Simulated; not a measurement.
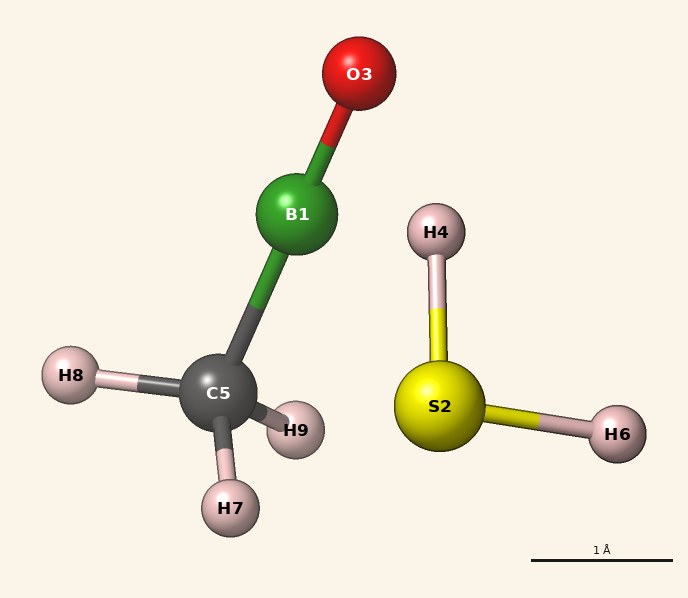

The geometry was computed by an optimisation with PBE0-D4/def2-TZVP.

Which hydrogen bonds does the structure hold? Count O, N, F, S and Cl donors.

```
   D–H···A  D–H (Å)  H···A (Å)  angle (°)            kind
S2–H4···O3     1.34       2.44        140  intermolecular
```

Timing: the PBE0-D4/def2-TZVP run behind this (9 atoms in its input) took 92 s of wall time on 4 threads of Arm Neoverse V2. The host was shared, so the time is rough. The program was a development build.
